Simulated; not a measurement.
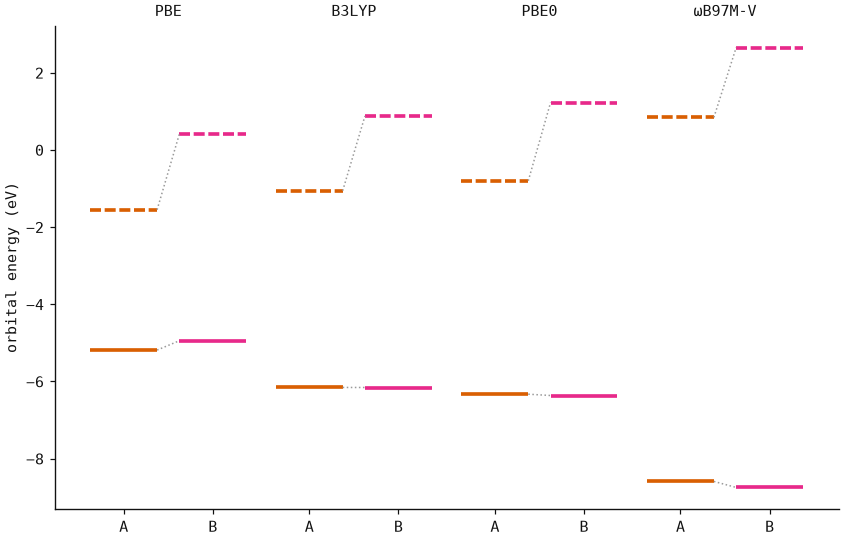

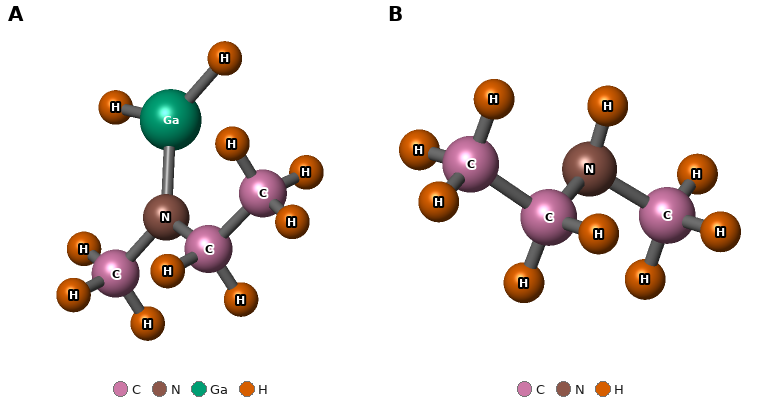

One change: A, C₃H₁₀GaN (SMILES CC[N](C)[GaH2]), becomes B, C₃H₉N (SMILES CCNC). GaH₂ on N is replaced by H. HOMO (solid) and LUMO (dashed) computed in def2-TZVPP at PBE0-D4/def2-TZVP geometries, both minima by their frequencies, gas phase. Empty levels above zero depend strongly on the basis.

Question: What does the change do to HOMO and LUMO?

Answer: PBE: the HOMO rises by 0.24 eV, the LUMO rises by 1.96 eV, and the separation goes from 3.64 to 5.36 eV. B3LYP: the HOMO hardly moves, the LUMO rises by 1.94 eV, and the separation goes from 5.10 to 7.04 eV. PBE0: the HOMO falls by 0.03 eV, the LUMO rises by 2.03 eV, and the separation goes from 5.53 to 7.59 eV. ωB97M-V: the HOMO falls by 0.16 eV, the LUMO rises by 1.81 eV, and the separation goes from 9.44 to 11.40 eV.

Question: Do the functionals agree on the effect?

Answer: Not on every direction; the HOMO shift lies between −0.16 and 0.24 eV and the LUMO shift between 1.81 and 2.03 eV, while the separations themselves differ by up to 6.0 eV between functionals.

Known limits of this run: one conformer of each flexible molecule.
